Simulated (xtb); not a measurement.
Energy and gradient calculation, with input and output: Si3NH8O

Si3NH8O, multiplicity 2, SMILES [SiH2]N[SiH2]O[SiH3], computed with GFN2-xTB (xtb 6.7.1 later snapshot).

The geometry was optimised with GFN2-xTB.

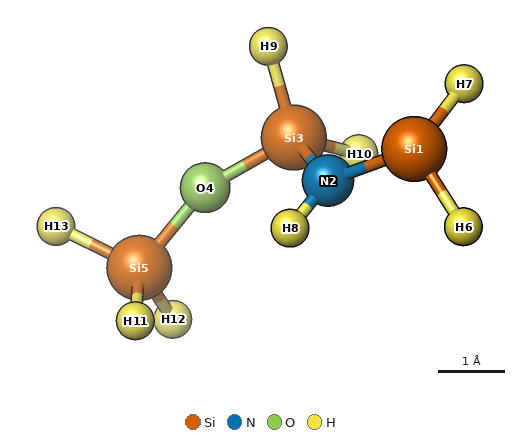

*The input geometry (ball-and-stick view, seen at a tilt; atoms are numbered from 1 in the order of the input).*

Input file (coord)
```
$coord
     -2.498879340899      5.099614919915      0.432048083873  si
     -0.957429741042      2.273586192321     -0.175290995320  n
      0.362865210451      0.156847268344      1.918846804206  si
      1.749697418791     -2.025861994644      0.278999165040  o
      2.141872281435     -4.104919779696     -1.913404392967  si
     -4.842498783399      5.149258025209     -1.030958984551  h
     -2.830545173032      5.300303834350      3.155974908954  h
     -0.692603521937      1.867219486481     -2.016337774976  h
      2.383058026721      1.307142457665      3.405267579314  h
     -1.606040438797     -1.050498752679      3.435389813741  h
      1.584384177409     -2.934839157850     -4.360920977799  h
      0.412054781475     -6.203989764408     -1.426610943264  h
      4.794027308302     -4.833843837748     -1.703002286251  h
$end
```

File xcontrol
```
$chrg 0
$spin 1
$end
```

Hardware: 1 thread of Arm Neoverse V2, 24 GiB of memory available, shared host.

Launch command:
```bash
xtb coord --acc 0.1 --input xcontrol --gfn 2 --grad --parallel 1 > coord.out
```

Log
```
* xtb version 6.7.1
   ID    Z sym.   atoms
    1   14 si     1, 3, 5
    2    7 n      2
    3    8 o      4
    4    1 h      6-13

           -------------------------------------------------
          |                Calculation Setup                |
           -------------------------------------------------

          program call               : xtb coord --acc 0.1 --input xcontrol --gfn 2 --grad --parallel 1
          coordinate file            : coord
          omp threads                :                     1

           -------------------------------------------------
          |                 G F N 2 - x T B                 |
           -------------------------------------------------

      * Hamiltonian:
        H0-scaling (s, p, d)           1.850000    2.230000    2.230000
        zeta-weighting                 0.500000
      * Dispersion:
        s8                             2.700000
        a1                             0.520000
        a2                             5.000000
        s9                             5.000000
      * Repulsion:
        kExp                           1.500000    1.000000
        rExp                           1.000000
      * Coulomb:
        alpha                          2.000000
        third order                    shell-resolved
        anisotropic                    true
        a3                             3.000000
        a5                             4.000000
        cn-shift                       1.200000
        cn-exp                         4.000000
        max-rad                        5.000000

          ...................................................
          :                      SETUP                      :
          :.................................................:
          :  # basis functions                  46          :
          :  # atomic orbitals                  43          :
          :  # shells                           21          :
          :  # electrons                        31          :
          :  max. iterations                   250          :
          :  Hamiltonian                  GFN2-xTB          :
          :  restarted?                      false          :
          :  GBSA solvation                  false          :
          :  PC potential                    false          :
          :  electronic temp.          300.0000000     K    :
          :  accuracy                    0.1000000          :
          :  -> integral cutoff          0.3500000E+02      :
          :  -> integral neglect         0.1000000E-08      :
          :  -> SCF convergence          0.1000000E-06 Eh   :
          :  -> wf. convergence          0.1000000E-04 e    :
          :  Broyden damping             0.4000000          :
          :  net charge                          0          :
          :  unpaired electrons                  1          :
          ...................................................

 iter      E             dE          RMSdq      gap      omega  full diag
   1    -16.3818838 -0.163819E+02  0.735E+00    2.67       0.0  T
   2    -16.4927010 -0.110817E+00  0.464E+00    1.77       1.0  T
   3    -16.4977134 -0.501238E-02  0.244E+00    2.38       1.0  T
   4    -16.4977534 -0.399634E-04  0.109E+00    2.20       1.0  T
   5    -16.4988469 -0.109356E-02  0.323E-01    2.40       1.0  T
   6    -16.4992982 -0.451298E-03  0.175E-01    2.37       1.0  T
   7    -16.4993442 -0.459766E-04  0.903E-02    2.37       1.0  T
   8    -16.4993495 -0.531439E-05  0.269E-02    2.39       1.0  T
   9    -16.4993468  0.269244E-05  0.277E-02    2.38       1.0  T
  10    -16.4993499 -0.309704E-05  0.132E-02    2.38       2.1  T
  11    -16.4993506 -0.644068E-06  0.299E-03    2.39       9.3  T
  12    -16.4993506  0.448586E-08  0.155E-03    2.39      17.9  T
  13    -16.4993506 -0.678450E-08  0.345E-04    2.39      80.5  T
  14    -16.4993506  0.867573E-11  0.155E-04    2.39     179.0  T
  15    -16.4993506 -0.952625E-10  0.581E-05    2.39     477.6  T
  16    -16.4993506 -0.132871E-10  0.153E-05    2.39    1810.7  T

   *** convergence criteria satisfied after 16 iterations ***

         #    Occupation            Energy/Eh            Energy/eV
      -------------------------------------------------------------
         1        2.0000           -0.7658008             -20.8385
       ...           ...                  ...                  ...
        10        2.0000           -0.4313979             -11.7389
        11        2.0000           -0.4287148             -11.6659
        12        2.0000           -0.4204748             -11.4417
        13        2.0000           -0.4118782             -11.2078
        14        2.0000           -0.4089437             -11.1279
        15        2.0000           -0.3843112             -10.4576
        16        1.0000           -0.2741119              -7.4590 (HOMO)
        17                         -0.1863978              -5.0721 (LUMO)
        18                         -0.1800049              -4.8982
        19                         -0.1628486              -4.4313
        20                         -0.1578318              -4.2948
        21                         -0.1514025              -4.1199
       ...                                ...                  ...
        43                          0.9298842              25.3034
      -------------------------------------------------------------
                  HL-Gap            0.0877141 Eh            2.3868 eV
             Fermi-level           -0.2797332 Eh           -7.6119 eV

 SCC (total)                   0 d,  0 h,  0 min,  0.008 sec
 SCC setup                      ...        0 min,  0.000 sec (  0.680%)
 Dispersion                     ...        0 min,  0.000 sec (  0.412%)
 classical contributions        ...        0 min,  0.000 sec (  0.087%)
 integral evaluation            ...        0 min,  0.001 sec ( 11.960%)
 iterations                     ...        0 min,  0.005 sec ( 62.712%)
 molecular gradient             ...        0 min,  0.002 sec ( 22.866%)
 printout                       ...        0 min,  0.000 sec (  1.175%)

         :::::::::::::::::::::::::::::::::::::::::::::::::::::
         ::                     SUMMARY                     ::
         :::::::::::::::::::::::::::::::::::::::::::::::::::::
         :: total energy             -16.354625228739 Eh    ::
         :: gradient norm              0.000040377763 Eh/a0 ::
         :: HOMO-LUMO gap              2.386821542568 eV    ::
         ::.................................................::
         :: SCC energy               -16.499346194235 Eh    ::
         :: -> isotropic ES            0.068691536480 Eh    ::
         :: -> anisotropic ES         -0.000594197842 Eh    ::
         :: -> anisotropic XC          0.000778787230 Eh    ::
         :: -> dispersion             -0.010052063711 Eh    ::
         :: repulsion energy           0.144720965496 Eh    ::
         :: add. restraining           0.000000000000 Eh    ::
         :: total charge               0.000000000000 e     ::
         :::::::::::::::::::::::::::::::::::::::::::::::::::::

           -------------------------------------------------
          |                Property Printout                |
           -------------------------------------------------

    * Orbital Energies and Occupations

         #    Occupation            Energy/Eh            Energy/eV
      -------------------------------------------------------------
         1        2.0000           -0.7658008             -20.8385
       ...           ...                  ...                  ...
         4        2.0000           -0.5915833             -16.0978
         5        2.0000           -0.5472534             -14.8915
         6        2.0000           -0.4925032             -13.4017
         7        2.0000           -0.4846354             -13.1876
         8        2.0000           -0.4823520             -13.1255
         9        2.0000           -0.4553323             -12.3902
        10        2.0000           -0.4313979             -11.7389
        11        2.0000           -0.4287148             -11.6659
        12        2.0000           -0.4204748             -11.4417
        13        2.0000           -0.4118782             -11.2078
        14        2.0000           -0.4089437             -11.1279
        15        2.0000           -0.3843112             -10.4576
        16        1.0000           -0.2741119              -7.4590 (HOMO)
        17                         -0.1863978              -5.0721 (LUMO)
        18                         -0.1800049              -4.8982
        19                         -0.1628486              -4.4313
        20                         -0.1578318              -4.2948
        21                         -0.1514025              -4.1199
        22                         -0.1426717              -3.8823
        23                         -0.1264518              -3.4409
        24                         -0.1208951              -3.2897
        25                         -0.1109553              -3.0192
        26                         -0.0592320              -1.6118
        27                         -0.0480738              -1.3082
       ...                                ...                  ...
        43                          0.9298842              25.3034
      -------------------------------------------------------------
                  HL-Gap            0.0877141 Eh            2.3868 eV
             Fermi-level           -0.2797332 Eh           -7.6119 eV

     #   Z          covCN         q      C6AA      α(0)
     1  14          2.748     0.363   180.816    29.529
     2   7          2.500    -0.444    31.675     8.358
     3  14          3.578     0.558    97.020    18.939
     4   8          1.540    -0.465    22.232     6.361
     5  14          3.586     0.515    97.932    19.019
     6   1          0.919    -0.080     4.911     3.466
     7   1          0.920    -0.098     5.500     3.668
     8   1          0.862     0.146     1.425     1.870
     9   1          0.919    -0.093     5.321     3.608
    10   1          0.919    -0.098     5.503     3.669
    11   1          0.918    -0.108     5.845     3.781
    12   1          0.919    -0.101     5.608     3.704
    13   1          0.919    -0.096     5.424     3.642

 Mol. C6AA /au·bohr⁶  :       3641.079615
 Mol. C8AA /au·bohr⁸  :     148487.316992
 Mol. α(0) /au        :        109.613995

Wiberg/Mayer (AO) data.
largest (>0.10) Wiberg bond orders for each atom

 ---------------------------------------------------------------------------
     #   Z sym  total        # sym  WBO       # sym  WBO       # sym  WBO
 ---------------------------------------------------------------------------
     1  14      2.860 --     2      1.053     7      0.892     6      0.887
     2   7      3.295 --     3      1.088     1      1.053     8      0.966
     3  14      3.947 --     2      1.088     4      1.034     9      0.877
                            10      0.876
     4   8      2.324 --     5      1.119     3      1.034
     5  14      3.843 --     4      1.119    13      0.893    12      0.892
                            11      0.891
     6   1      0.992 --     1      0.887
     7   1      0.989 --     1      0.892
     8   1      0.979 --     2      0.966
     9   1      0.991 --     3      0.877
    10   1      0.990 --     3      0.876
    11   1      0.988 --     5      0.891
    12   1      0.990 --     5      0.892
    13   1      0.991 --     5      0.893
 ---------------------------------------------------------------------------

Topologies differ in total number of bonds
Writing topology from bond orders to xtbtopo.mol

molecular dipole:
                 x           y           z       tot (Debye)
 q only:       -0.163       0.489      -0.208
   full:       -0.206       0.070      -0.150       0.671
molecular quadrupole (traceless):
                xx          xy          yy          xz          yz          zz
 q only:       -3.469      -1.060       4.371      -0.537       0.841      -0.903
  q+dip:        0.439       1.880      -2.378       0.173      -0.834       1.938
   full:       -1.220      -0.524      -0.661      -0.701       0.887       1.882

           -------------------------------------------------
          | TOTAL ENERGY              -16.354625228739 Eh   |
          | GRADIENT NORM               0.000040377763 Eh/α |
          | HOMO-LUMO GAP               2.386821542568 eV   |
           -------------------------------------------------

------------------------------------------------------------------------
------------------------------------------------------------------------
 total:
 *  cpu-time:     0 d,  0 h,  0 min,  0.015 sec
 * ratio c/w:     0.999 speedup
 SCF:
 *  cpu-time:     0 d,  0 h,  0 min,  0.008 sec
 * ratio c/w:     1.000 speedup
```

Standard error
```
normal termination of xtb
```

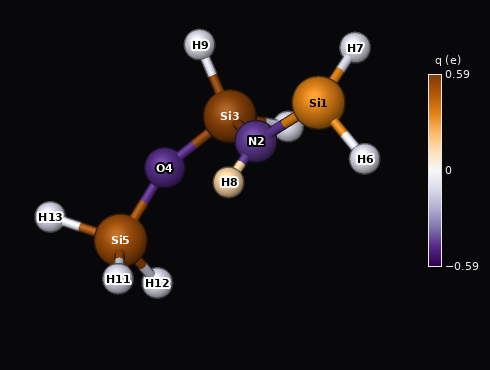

*Mulliken charges, as the colour of each atom (ball-and-stick view, seen at a tilt; atoms are numbered from 1 in the order of the input).*

By element: Si +0.36 to +0.56, N −0.44, O −0.46 and H −0.11 to +0.15 e.

Results in brief

```json
{"quantity": "outcome", "value": "converged"}
{"quantity": "electrons treated", "value": "31"}
{"quantity": "total energy", "value": "−16.354625 hartree"}
{"quantity": "dispersion energy", "value": "−0.010052 hartree"}
{"quantity": "basis functions", "value": "46"}
{"quantity": "largest force", "value": "0.001 eV/Å"}
{"quantity": "dipole moment", "value": "0.67 D"}
{"quantity": "peak memory", "value": "0.072 GiB"}
```

Notes

Settings chosen away from the usual ones: method = gfn2-xtb; task = gradient; x = {"accuracy": 0.1}; geo = {"prev": "A"}. The record of the run, not the program, notes: no spin polarisation: high-spin states lie too high.
